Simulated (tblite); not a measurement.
Geometry relaxation, with input and output: C₁₀H₂₀ (part 1 of 2)

C₁₀H₂₀, computed with GFN2-xTB geometry optimisation, gas phase (tblite 0.8.0).

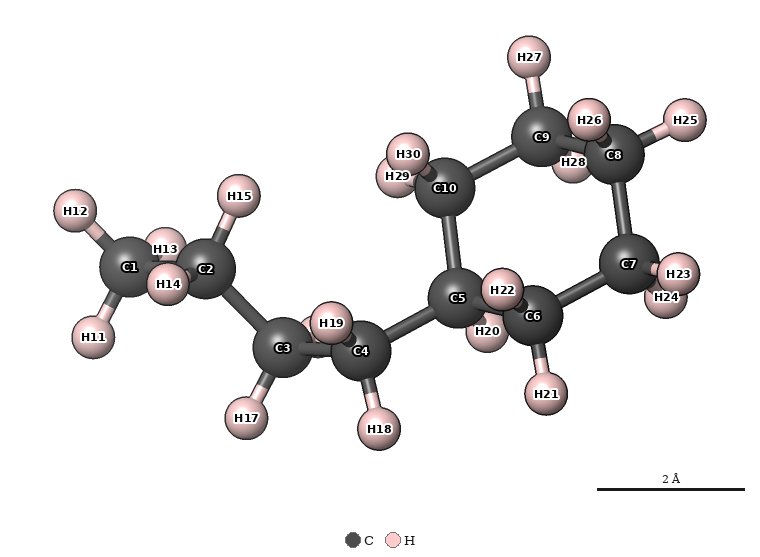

**Figure 1.** The input geometry (ball-and-stick view, seen at a tilt; atoms are numbered from 1 in the order of the input).

## Input file
```
{"job": {"xc": "GFN2-xTB", "basis": "xTB", "kind": "relax"}, "charge": 0, "multiplicity": 1}
C      3.841000     1.363000     0.722800
C      2.551900     1.146700    -0.083600
C      2.163600    -0.338100    -0.076500
C      0.862700    -0.591100    -0.873900
C     -0.404100    -0.745200     0.012100
C     -1.601000    -1.131400    -0.891100
C     -2.889500    -1.265400    -0.095500
C     -3.191000     0.002700     0.702200
C     -2.025400     0.382300     1.599200
C     -0.730400     0.520200     0.818100
H      4.661400     0.790200     0.301600
H      4.104600     2.421800     0.709500
H      3.694300     1.066400     1.777800
H      2.719500     1.484000    -1.105900
H      1.757500     1.770200     0.351600
H      2.066900    -0.715000     0.956600
H      2.966600    -0.898000    -0.551900
H      0.997200    -1.548200    -1.410300
H      0.713300     0.177700    -1.623200
H     -0.229200    -1.564500     0.719700
H     -1.391300    -2.072600    -1.394200
H     -1.735700    -0.371000    -1.669700
H     -3.714000    -1.480600    -0.760000
H     -2.813700    -2.125900     0.595400
H     -4.096000    -0.149000     1.307700
H     -3.422700     0.818300     0.009900
H     -2.252700     1.335200     2.105300
H     -1.906500    -0.372000     2.384500
H      0.079800     0.732400     1.524800
H     -0.795200     1.385700     0.148000
```

The first line tells a small driver script what to run in tblite; the rest is the geometry in Å.

Launched with:
```bash
OMP_NUM_THREADS=1 python <driver script> task.json out
```

## The program's output
```
step      E/eV     max force
  0    -860.96789    1.045
  1    -861.00887    0.319
  2    -861.01741    0.233
  3    -861.02539    0.103
  4    -861.02792    0.096
  5    -861.03112    0.119
  6    -861.03342    0.099
  7    -861.03535    0.079
  8    -861.03654    0.071
  9    -861.03771    0.082
 10    -861.03905    0.083
 11    -861.04052    0.066
 12    -861.04173    0.069
 13    -861.04259    0.058
 14    -861.04325    0.050
 15    -861.04379    0.040
 16    -861.04419    0.039
 17    -861.04419    0.039
 18    -861.04436    0.027
 19    -861.04469    0.023
 20    -861.04479    0.026
 21    -861.04508    0.029
 22    -861.04527    0.026
 23    -861.04546    0.026
 24    -861.04558    0.025
 25    -861.04569    0.022
 26    -861.04578    0.017
 27    -861.04588    0.020
 28    -861.04597    0.019
 29    -861.04606    0.018
 30    -861.04613    0.023
 31    -861.04621    0.021
 32    -861.04629    0.020
 33    -861.04638    0.016
 34    -861.04646    0.018
 35    -861.04651    0.016
 36    -861.04655    0.013
 37    -861.04658    0.010
 38    -861.04660    0.012
 39    -861.04663    0.011
 40    -861.04665    0.009
 41    -861.04667    0.010
 42    -861.04670    0.011
 43    -861.04672    0.014
 44    -861.04676    0.014
 45    -861.04679    0.014
 46    -861.04684    0.014
 47    -861.04690    0.017
 48    -861.04696    0.020
 49    -861.04703    0.017
 50    -861.04710    0.020
 51    -861.04716    0.020
 52    -861.04724    0.021
 53    -861.04732    0.018
 54    -861.04739    0.015
 55    -861.04743    0.012
 56    -861.04746    0.012
 57    -861.04749    0.011
 58    -861.04752    0.011
 59    -861.04756    0.016
 60    -861.04760    0.015
 61    -861.04763    0.012
 62    -861.04766    0.010
 63    -861.04769    0.011
 64    -861.04771    0.012
 65    -861.04773    0.014
 66    -861.04777    0.013
 67    -861.04780    0.010
 68    -861.04782    0.009
 69    -861.04783    0.009
 70    -861.04786    0.013
 71    -861.04788    0.012
 72    -861.04791    0.011
 73    -861.04794    0.010
 74    -861.04796    0.010
 75    -861.04799    0.011
 76    -861.04801    0.009
 77    -861.04803    0.007
 78    -861.04804    0.006
 79    -861.04805    0.007
 80    -861.04806    0.006
 81    -861.04807    0.005
 82    -861.04807    0.004
```

## Trajectory as extended XYZ (Å, eV, eV/Å), 12 frames, from step=0 to step=82
```
30
Properties=species:S:1:pos:R:3:forces:R:3 step=0 energy=-860.96789
C     3.8410    1.3630    0.7228   -0.3710   0.1860   0.3410
C     2.5519    1.1467   -0.0836    0.2590  -0.0970   0.6090
C     2.1636   -0.3381   -0.0765   -0.4430   0.3320  -0.1450
C     0.8627   -0.5911   -0.8739   -0.0230  -0.8500   0.6080
C    -0.4041   -0.7452    0.0121    0.0000   0.1310  -0.5010
C    -1.6010   -1.1314   -0.8911    0.2660   0.3380   0.1840
C    -2.8895   -1.2654   -0.0955    0.1090  -0.2490   0.6180
C    -3.1910    0.0027    0.7022   -0.3850  -0.0730  -0.0970
C    -2.0254    0.3823    1.5992   -0.1820   0.1990   0.3550
C    -0.7304    0.5202    0.8181    0.3330   0.1110  -0.1880
H     4.6614    0.7902    0.3016    0.0040  -0.0270   0.0340
H     4.1046    2.4218    0.7095    0.0670  -0.1140   0.0140
H     3.6943    1.0664    1.7778    0.0930   0.0760  -0.5470
H     2.7195    1.4840   -1.1059   -0.0460  -0.0600  -0.0670
H     1.7575    1.7702    0.3516    0.1650  -0.2530  -0.1410
H     2.0669   -0.7150    0.9566   -0.0260   0.2240  -0.3890
H     2.9666   -0.8980   -0.5519    0.1340  -0.0270   0.0200
H     0.9972   -1.5482   -1.4103   -0.1800   0.3080   0.1040
H     0.7133    0.1777   -1.6232   -0.0300   0.1940  -0.0010
H    -0.2292   -1.5645    0.7197   -0.0170   0.0250  -0.0480
H    -1.3913   -2.0726   -1.3942    0.0920  -0.1180  -0.0470
H    -1.7357   -0.3710   -1.6697    0.0640  -0.0030   0.1490
H    -3.7140   -1.4806   -0.7600   -0.2750  -0.0340  -0.2790
H    -2.8137   -2.1259    0.5954    0.0810   0.3300  -0.1530
H    -4.0960   -0.1490    1.3077    0.1780  -0.0270  -0.0540
H    -3.4227    0.8183    0.0099    0.1720  -0.0070  -0.0070
H    -2.2527    1.3352    2.1053    0.0820  -0.2210  -0.1200
H    -1.9065   -0.3720    2.3845    0.0090  -0.0250  -0.1130
H     0.0798    0.7324    1.5248   -0.0500  -0.1060  -0.0910
H    -0.7952    1.3857    0.1480   -0.0800  -0.1640  -0.0500
30
Properties=species:S:1:pos:R:3:forces:R:3 step=7 energy=-861.03535
C     3.8362    1.3724    0.7272   -0.0070  -0.0220   0.0230
C     2.5576    1.1436   -0.0731    0.0280   0.0160   0.0310
C     2.1550   -0.3302   -0.0876   -0.0350  -0.0070   0.0340
C     0.8554   -0.6089   -0.8570   -0.0240  -0.0100   0.0140
C    -0.4082   -0.7437    0.0090    0.0420  -0.0410  -0.0200
C    -1.5971   -1.1210   -0.8815    0.0540   0.0230   0.0070
C    -2.8897   -1.2680   -0.0858    0.0200  -0.0020   0.0430
C    -3.1984    0.0018    0.6995   -0.0020   0.0100  -0.0140
C    -2.0263    0.3796    1.5980   -0.0120   0.0010   0.0210
C    -0.7287    0.5212    0.8056    0.0290  -0.0190  -0.0280
H     4.6571    0.7916    0.3098   -0.0120   0.0200  -0.0050
H     4.1171    2.4249    0.7138   -0.0240  -0.0660   0.0030
H     3.6987    1.0643    1.7632   -0.0020   0.0330  -0.0400
H     2.7167    1.4733   -1.1016   -0.0140   0.0390  -0.0240
H     1.7556    1.7479    0.3523    0.0050   0.0020  -0.0190
H     2.0531   -0.6886    0.9378    0.0150  -0.0230   0.0400
H     2.9722   -0.8904   -0.5479   -0.0110  -0.0320   0.0100
H     0.9683   -1.5475   -1.4073   -0.0100   0.0390   0.0010
H     0.7047    0.1818   -1.5942   -0.0380   0.0170  -0.0220
H    -0.2416   -1.5622    0.7185   -0.0180  -0.0150   0.0440
H    -1.3776   -2.0635   -1.3881   -0.0090   0.0050  -0.0480
H    -1.7285   -0.3534   -1.6472   -0.0060   0.0330   0.0000
H    -3.7138   -1.4852   -0.7695    0.0010  -0.0430   0.0260
H    -2.7945   -2.1070    0.6077    0.0020  -0.0030   0.0010
H    -4.0941   -0.1509    1.3090    0.0290   0.0460  -0.0570
H    -3.3962    0.8182    0.0016   -0.0100   0.0090  -0.0050
H    -2.2435    1.3244    2.1021    0.0020  -0.0130   0.0300
H    -1.9019   -0.3855    2.3676    0.0230  -0.0360  -0.0110
H     0.0840    0.7190    1.5066    0.0000   0.0620  -0.0250
H    -0.8097    1.3707    0.1227   -0.0150  -0.0250  -0.0100
30
Properties=species:S:1:pos:R:3:forces:R:3 step=14 energy=-861.04325
C     3.8336    1.3680    0.7258    0.0080   0.0100   0.0250
C     2.5557    1.1411   -0.0738    0.0070   0.0260   0.0220
C     2.1496   -0.3316   -0.0819   -0.0070  -0.0160   0.0110
C     0.8501   -0.6090   -0.8496   -0.0120  -0.0240  -0.0100
C    -0.4070   -0.7526    0.0173    0.0060  -0.0040  -0.0220
C    -1.5926   -1.1172   -0.8804    0.0030   0.0120   0.0090
C    -2.8808   -1.2702   -0.0804   -0.0190  -0.0080   0.0250
C    -3.1906    0.0080    0.6915   -0.0210  -0.0080   0.0040
C    -2.0198    0.3732    1.5975   -0.0240   0.0020   0.0130
C    -0.7283    0.5196    0.7988    0.0040   0.0150  -0.0150
H     4.6562    0.7911    0.3081   -0.0120  -0.0140   0.0020
H     4.1152    2.4186    0.7148   -0.0140   0.0080  -0.0180
H     3.6952    1.0661    1.7623    0.0000  -0.0180  -0.0130
H     2.7098    1.4795   -1.1002    0.0120  -0.0230  -0.0430
H     1.7542    1.7454    0.3499   -0.0150   0.0230   0.0260
H     2.0506   -0.6849    0.9461   -0.0170  -0.0040   0.0270
H     2.9626   -0.9007   -0.5363    0.0300  -0.0220  -0.0220
H     0.9582   -1.5384   -1.4134    0.0400  -0.0140  -0.0020
H     0.6836    0.1865   -1.5788    0.0160   0.0330  -0.0060
H    -0.2516   -1.5684    0.7332    0.0230  -0.0020  -0.0080
H    -1.3769   -2.0480   -1.4103   -0.0050   0.0010  -0.0090
H    -1.7244   -0.3316   -1.6283   -0.0110   0.0060  -0.0070
H    -3.7051   -1.5075   -0.7557   -0.0270  -0.0050  -0.0070
H    -2.7779   -2.1010    0.6220    0.0180   0.0080   0.0090
H    -4.0941   -0.1300    1.2903    0.0050   0.0050  -0.0010
H    -3.3809    0.8239   -0.0104    0.0410  -0.0140  -0.0080
H    -2.2345    1.3089    2.1189    0.0020  -0.0080   0.0210
H    -1.8906   -0.4079    2.3506   -0.0050  -0.0060   0.0020
H     0.0889    0.7459    1.4851   -0.0080   0.0180   0.0030
H    -0.8265    1.3517    0.0982   -0.0150   0.0240  -0.0060
30
Properties=species:S:1:pos:R:3:forces:R:3 step=22 energy=-861.04527
C     3.8322    1.3675    0.7259    0.0190   0.0030   0.0090
C     2.5546    1.1402   -0.0729    0.0120   0.0080   0.0150
C     2.1497   -0.3332   -0.0778   -0.0130  -0.0010  -0.0070
C     0.8532   -0.6082   -0.8521   -0.0230  -0.0050   0.0050
C    -0.4058   -0.7510    0.0134   -0.0120   0.0110  -0.0030
C    -1.5947   -1.1148   -0.8811   -0.0030  -0.0070   0.0050
C    -2.8811   -1.2719   -0.0771   -0.0040  -0.0020   0.0100
C    -3.1903    0.0075    0.6921   -0.0050   0.0030  -0.0050
C    -2.0203    0.3705    1.5991   -0.0060  -0.0060   0.0000
C    -0.7314    0.5215    0.7951    0.0060   0.0110   0.0080
H     4.6531    0.7888    0.3078    0.0030  -0.0060  -0.0030
H     4.1125    2.4183    0.7123   -0.0020   0.0030  -0.0030
H     3.6949    1.0636    1.7617   -0.0050  -0.0010  -0.0030
H     2.7104    1.4708   -1.1028   -0.0050  -0.0030   0.0050
H     1.7549    1.7474    0.3519   -0.0090   0.0060  -0.0100
H     2.0451   -0.6858    0.9507    0.0030   0.0010  -0.0100
H     2.9645   -0.9008   -0.5335    0.0040  -0.0130   0.0210
H     0.9669   -1.5382   -1.4148    0.0020   0.0120  -0.0070
H     0.6910    0.1916   -1.5791    0.0150  -0.0140   0.0020
H    -0.2464   -1.5666    0.7299   -0.0020   0.0160  -0.0210
H    -1.3802   -2.0446   -1.4128   -0.0020  -0.0010  -0.0190
H    -1.7307   -0.3272   -1.6269   -0.0030  -0.0100   0.0040
H    -3.7083   -1.5119   -0.7491    0.0020  -0.0070   0.0040
H    -2.7722   -2.0999    0.6272    0.0110  -0.0060   0.0060
H    -4.0967   -0.1239    1.2876    0.0000   0.0080  -0.0100
H    -3.3676    0.8209   -0.0153   -0.0010   0.0060   0.0000
H    -2.2344    1.3033    2.1263    0.0040  -0.0080   0.0050
H    -1.8898   -0.4138    2.3488    0.0070  -0.0080  -0.0010
H     0.0842    0.7537    1.4803    0.0210   0.0100   0.0100
H    -0.8352    1.3548    0.0960   -0.0160   0.0000  -0.0080
30
Properties=species:S:1:pos:R:3:forces:R:3 step=29 energy=-861.04606
C     3.8334    1.3669    0.7265    0.0060   0.0010   0.0050
C     2.5554    1.1393   -0.0709    0.0000  -0.0030  -0.0050
C     2.1484   -0.3336   -0.0744   -0.0100  -0.0090  -0.0050
C     0.8546   -0.6056   -0.8546   -0.0170  -0.0050   0.0020
C    -0.4066   -0.7460    0.0084   -0.0100   0.0000   0.0050
C    -1.5973   -1.1146   -0.8823    0.0010   0.0040  -0.0040
C    -2.8809   -1.2746   -0.0733    0.0070   0.0070  -0.0010
C    -3.1893    0.0077    0.6920   -0.0010  -0.0020  -0.0010
C    -2.0194    0.3676    1.6011   -0.0050  -0.0050  -0.0050
C    -0.7325    0.5250    0.7941   -0.0100   0.0020  -0.0030
H     4.6534    0.7873    0.3079    0.0040  -0.0030  -0.0020
H     4.1133    2.4176    0.7115    0.0040   0.0070   0.0010
H     3.6958    1.0633    1.7620    0.0000   0.0000   0.0090
H     2.7109    1.4660   -1.1018    0.0080   0.0040  -0.0090
H     1.7547    1.7492    0.3486    0.0010  -0.0010   0.0070
H     2.0400   -0.6864    0.9534   -0.0120   0.0130   0.0050
H     2.9647   -0.9047   -0.5230    0.0020  -0.0040  -0.0010
H     0.9684   -1.5355   -1.4172    0.0000  -0.0010   0.0000
H     0.7005    0.1929   -1.5843   -0.0070   0.0020   0.0090
H    -0.2452   -1.5615    0.7237   -0.0010   0.0000   0.0020
H    -1.3825   -2.0427   -1.4174    0.0050  -0.0010   0.0040
H    -1.7395   -0.3284   -1.6279   -0.0010   0.0080  -0.0020
H    -3.7098   -1.5186   -0.7421    0.0100  -0.0070   0.0100
H    -2.7661   -2.1008    0.6328    0.0020   0.0110  -0.0020
H    -4.0993   -0.1176    1.2831    0.0060  -0.0040   0.0050
H    -3.3615    0.8209   -0.0175    0.0070  -0.0050   0.0010
H    -2.2345    1.2975    2.1333    0.0070  -0.0120   0.0010
H    -1.8865   -0.4204    2.3466    0.0030   0.0000  -0.0070
H     0.0854    0.7602    1.4769   -0.0030   0.0000  -0.0130
H    -0.8458    1.3582    0.0962    0.0060   0.0020  -0.0050
```

The GFN2-xTB geometry optimisation behind this (30 atoms in its input) took 0.76 s of wall time on one thread of Arm Neoverse V1. The host was shared with other jobs, which can slow a run.
